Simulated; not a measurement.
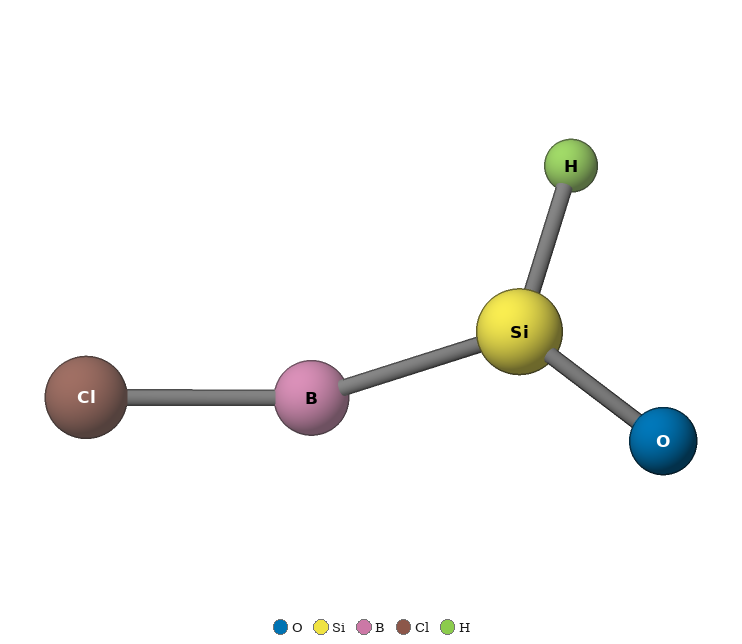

Charge −1, singlet. Computed geometry: PBE0-D4/def2-TZVPD optimisation. No frequency run is at hand to confirm it as a minimum. Properties computed with RHF-CCSD(T), frozen core/def2-TZVPPD.

Computed properties:

The species is BClHOSi⁻.
- T1 diagnostic: 0.021

The CCSD(T)/def2-TZVPPD run behind this (5 atoms in its input) took 48 s on 2 threads of Arm Neoverse V2. The host was shared, and the program was a development build.
